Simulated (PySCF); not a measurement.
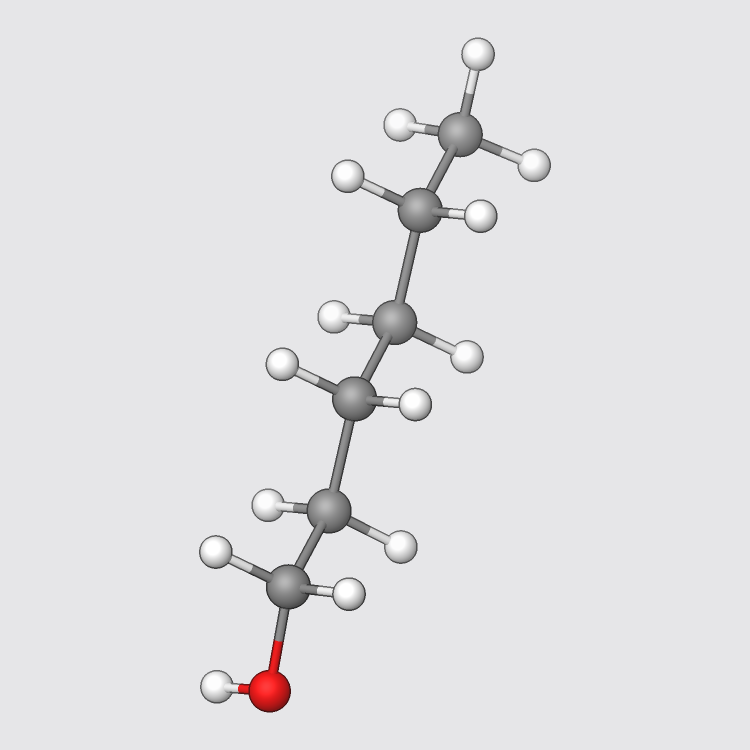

Figure made from data computed with PySCF.

The picture shows a molecular structure as a ball-and-stick model. Colours: carbon grey, oxygen red, hydrogen white.

What does the picture show?

The molecule is C₆H₁₄O. SMILES: `CCCCCCO`. It has no ring. Among its groups: alcohol. Coordination: 6 C tetrahedral; 1 O bent.

Time and hardware: the PBE0-D3(BJ)/def2-SVP geometry optimisation behind this (21 atoms in its input) needed 55 s (wall time) on one thread (processor not recorded).
